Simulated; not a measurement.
```sh
dft run in.yaml --threads 2 --pin off --events-out ev --progress --plain --max-ram 4352MiB
```

```yaml
crystal:
  periodic: [false, false, false]
  atoms:
    - {symbol: C, position_ang: [-0.934291, 0.653593, -0.505647]}
    - {symbol: C, position_ang: [0.255483, 0.053142, -0.648726]}
    - {symbol: Si, position_ang: [1.269040, -0.204926, 0.817043]}
    - {symbol: H, position_ang: [1.402753, -2.154164, 1.204038]}
    - {symbol: H, position_ang: [-1.554793, 0.888152, -1.365685]}
    - {symbol: H, position_ang: [-1.334518, 0.940382, 0.463088]}
    - {symbol: H, position_ang: [0.628225, -0.211651, -1.634114]}
    - {symbol: H, position_ang: [0.635698, -2.045550, 1.182307]}
    - {symbol: H, position_ang: [0.723716, 0.200898, 2.122544]}
    - {symbol: H, position_ang: [2.719643, -0.444016, 0.726049]}
basis:
  gaussian: {orbitals: def2-TZVPP}
total_charge: 1
hamiltonian: {xc: {name: B3LYP}, dispersion: d4}
```

What structure does this define?

The species is C2H7Si(+). Judged by distances it falls into 2 fragments: C2H5Si, H2. The point group is C1. Coordination, clear cases only: 2 C trigonal planar.

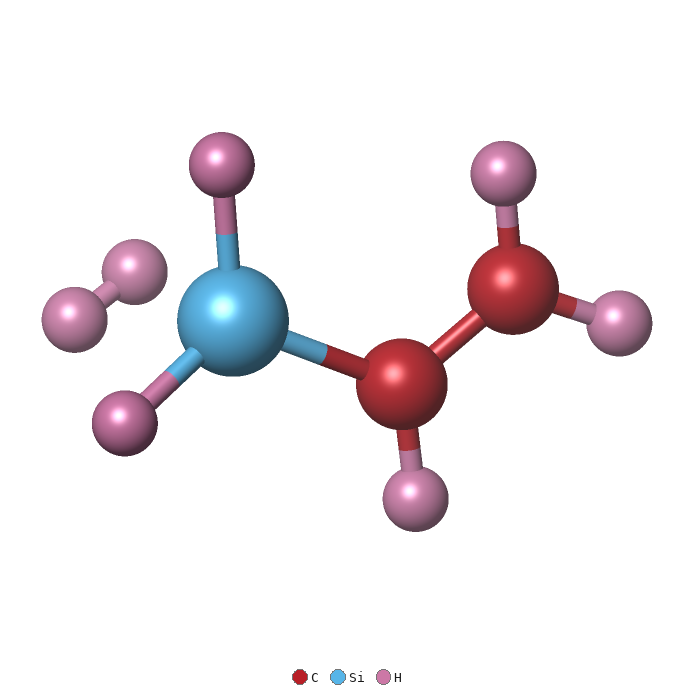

The B3LYP-D4/def2-TZVPP run behind this (10 atoms in its input) needed 2.6 s on 2 threads of Arm Neoverse V1. The host was shared, so the time is rough. The program was a development build.
